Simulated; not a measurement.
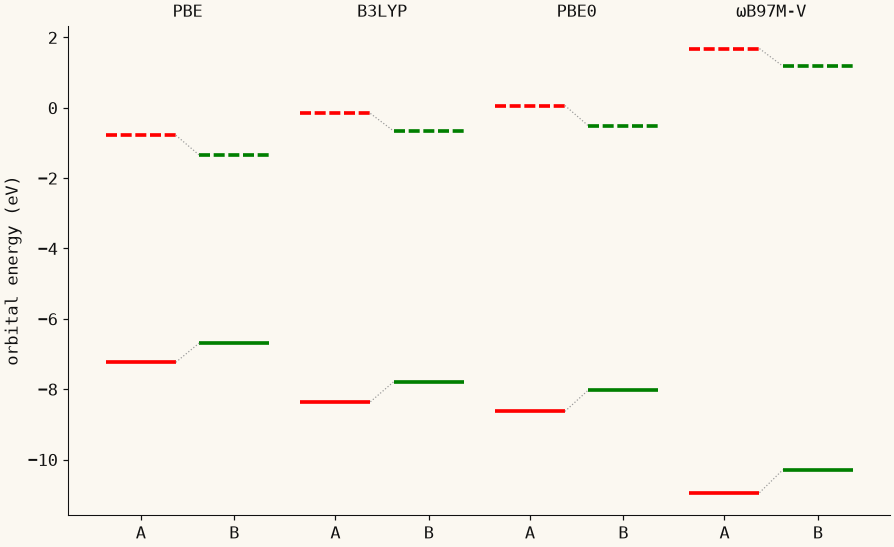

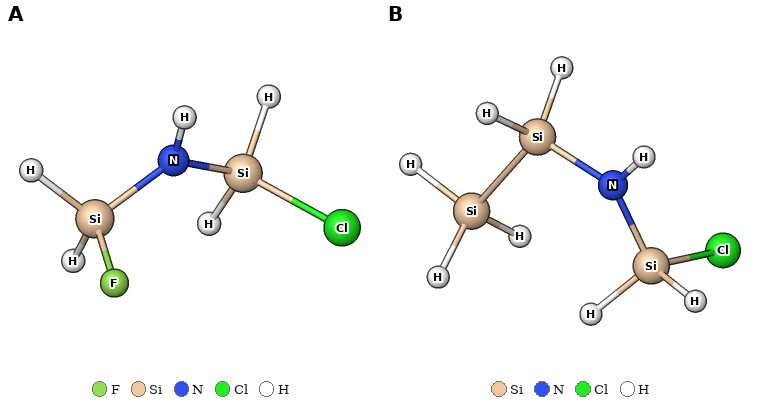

One change: A, Si₂NH₅ClF (SMILES F[SiH2]N[SiH2]Cl), becomes B, Si₃NH₈Cl (SMILES [SiH3][SiH2]N[SiH2]Cl). F on Si is replaced by SiH₃. HOMO (solid) and LUMO (dashed) computed in def2-TZVPP at PBE0-D4/def2-TZVP geometries, both minima by their frequencies, gas phase. Empty levels above zero depend strongly on the basis.

What does the change do to HOMO and LUMO?

PBE: the HOMO rises by 0.55 eV, the LUMO falls by 0.56 eV, and the separation goes from 6.45 to 5.35 eV. B3LYP: the HOMO rises by 0.57 eV, the LUMO falls by 0.50 eV, and the separation goes from 8.20 to 7.12 eV. PBE0: the HOMO rises by 0.60 eV, the LUMO falls by 0.58 eV, and the separation goes from 8.69 to 7.51 eV. ωB97M-V: the HOMO rises by 0.65 eV, the LUMO falls by 0.50 eV, and the separation goes from 12.62 to 11.47 eV.

Do the functionals agree on the effect?

They agree on the direction for both levels; the HOMO shift lies between 0.55 and 0.65 eV and the LUMO shift between −0.58 and −0.50 eV, while the separations themselves differ by up to 6.2 eV between functionals.

Caveats: one conformer of each flexible molecule.
